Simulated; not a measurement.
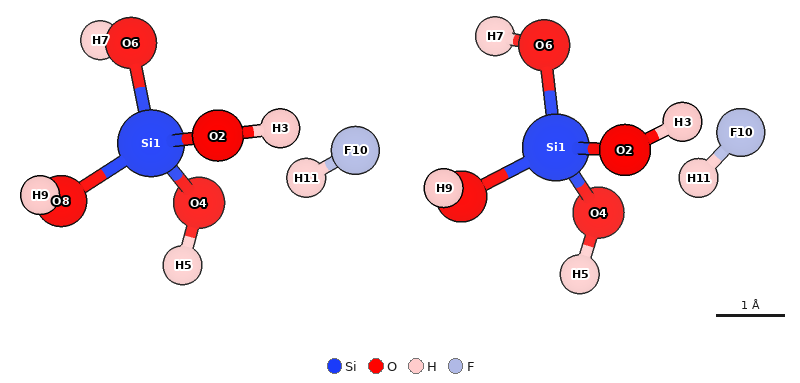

Two geometries of SiH$_{5}$O$_{4}$F, drawn at one scale. One is the start of a relaxation, the other its converged end. Style: ball-and-stick. Shown at a tilt.

The calculation used RKS PBE0/def2-SVP. (no spin polarisation; force threshold 0.03 eV/Å; at most 50 steps)

Q: Which geometry has the lower energy?

A: The left one is the relaxed one. The run was meant to prepare an end point of a later path (reaction) calculation, from a guessed geometry; whether the relaxed structure still is that end point isn't judged here. The largest move after the best rigid fit is that of F10, 0.35 Å. Largest moves by element: F 0.35 Å, H 0.30 Å, O 0.26 Å, Si 0.13 Å. Among the contacts that change: Si1–O2 1.653 → 1.633 Å, F10–H11 0.937 → 0.949 Å, Si1–O4 1.677 → 1.686 Å. Bond angles that change, for instance: O2–Si1–O4 108.3° → 110.9°, O4–Si1–O6 109.1° → 106.8°. Among other motions, groups turn about Si1–O2 by about 30°, Si1–O6 by about 25°. After 9 geometry steps the energy has fallen by 0.290 eV. Largest force component: 0.69 eV/Å at the start, 0.015 eV/Å at the end.

The PBE0/def2-SVP relaxation behind this (11 atoms in its input) needed 18 s on 4 threads of Arm Neoverse V2, with a peak memory of 0.25 GiB. Command: `dft run input.yaml --threads 4 --pin off --max-ram 5120MiB --backend cpu --events-out ev --progress --plain --runs-dir out`. The host was shared, and the program was a development build.
